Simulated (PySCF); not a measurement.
**Excited-state calculation, with input and output: C₃H₁₀O₃Si**

The run: excited-state calculation of C₃H₁₀O₃Si. Method and program: TDDFT CAM-B3LYP/aug-cc-pVDZ, vertical, gas phase, core orbitals frozen in the response (PySCF 2.14.0).

Some settings of this run were made unusual or wrong on purpose. The geometry was changed on purpose from one at this level: GFN2-xTB, altered.

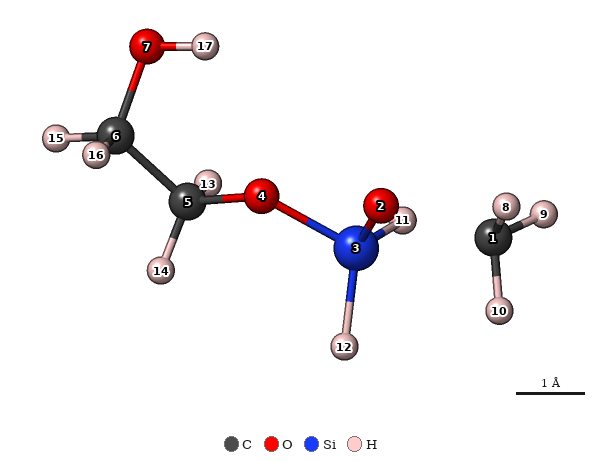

Figure 1. The input geometry (ball-and-stick view, seen at a tilt; atoms are numbered from 1 in the order of the input). Sticks are drawn by distance; a stretched bond gets none, so the picture shows separate pieces. Bond lengths as drawn: C–C 1.53 Å, C–H 1.09 to 1.10 Å, C–O 1.40 Å, H–O 0.97 Å, H–Si 1.47 Å and O–Si 1.41 to 1.61 Å.

## Input
```
{"job": {"kind": "uv", "xc": "CAM-B3LYP", "basis": "aug-cc-pVDZ", "nstates": 1, "ntriplets": 2, "tda": false, "scf": {"max_cycle": 71}}, "charge": 0, "multiplicity": 1}
C      3.262343     0.734518     0.425456
O      1.466359     0.546264     0.506424
Si     1.009380    -0.500314    -0.317885
O     -0.451769    -0.121925     0.247254
C     -1.646767    -0.760306    -0.085747
C     -2.792690    -0.007692     0.591499
O     -2.873681     1.313745     0.131237
H      3.555755     1.506299     1.137353
H      3.577866     1.030891    -0.577828
H      3.765977    -0.200809     0.680113
H      1.094959    -0.317985    -1.770411
H      1.386064    -1.877010     0.018869
H     -1.784364    -0.749327    -1.172702
H     -1.625899    -1.803387     0.247942
H     -3.747371    -0.484369     0.359795
H     -2.632583    -0.028128     1.679163
H     -1.985036     1.688123     0.194760
```

The first line tells a small driver script what to run in PySCF; the rest is the geometry in Å.

Run on 1 CPU thread, shared host.

Launch command:
```bash
OMP_NUM_THREADS=1 python <driver script> task.json out
```

## What the program printed
```
final grid: 132896 points
cycle   1  E = -635.0127943299  dE =  1.247e+00  |g| = 1.224e+00  |ddm| = 1.031e+01
cycle   2  E = -634.4670563832  dE =  5.457e-01  |g| = 2.067e+00  |ddm| = 4.470e+00
cycle   3  E = -635.3062613002  dE = -8.392e-01  |g| = 1.677e-01  |ddm| = 2.806e+00
cycle   4  E = -635.3096482034  dE = -3.387e-03  |g| = 1.192e-01  |ddm| = 4.272e-01
cycle   5  E = -635.3122430574  dE = -2.595e-03  |g| = 1.346e-02  |ddm| = 1.596e-01
cycle   6  E = -635.3122831015  dE = -4.004e-05  |g| = 4.349e-03  |ddm| = 3.452e-02
cycle   7  E = -635.3122870098  dE = -3.908e-06  |g| = 1.667e-03  |ddm| = 1.039e-02
cycle   8  E = -635.3122876094  dE = -5.996e-07  |g| = 5.515e-04  |ddm| = 3.451e-03
cycle   9  E = -635.3122876840  dE = -7.455e-08  |g| = 1.053e-04  |ddm| = 1.167e-03
cycle  10  E = -635.3122876893  dE = -5.332e-09  |g| = 3.218e-05  |ddm| = 4.484e-04
cycle  11  E = -635.3122876897  dE = -4.216e-10  |g| = 1.045e-05  |ddm| = 1.126e-04
converged SCF energy = -635.3122876897

Static polarisability (au): isotropic 79.988, principal 67.762 71.527 100.674

Singlet excitations
state   eV       nm        f      main configurations
  1   5.7711    214.8   0.00052   H-2->L 0.56, H-2->L+1 0.21

Triplet excitations (Tamm-Dancoff, eV): 5.1343 5.7112
```

## What the run reported

- outcome: converged
- total energy: −635.312288 hartree
- HOMO: −8.93 eV
- LUMO: −0.27 eV
- dipole moment: 4.71 D
- mean polarisability: 79.99 a.u.
- lowest singlet excitation: 5.77 eV
- wall time: 60 s
- peak memory: 1.2 GiB

## What went wrong

Some settings of this run were drawn to be unusual or wrong. It converged; results that depend on the unusual settings are not reference values.

Hardware: one thread of Arm Neoverse V1. The machine was shared with other jobs.
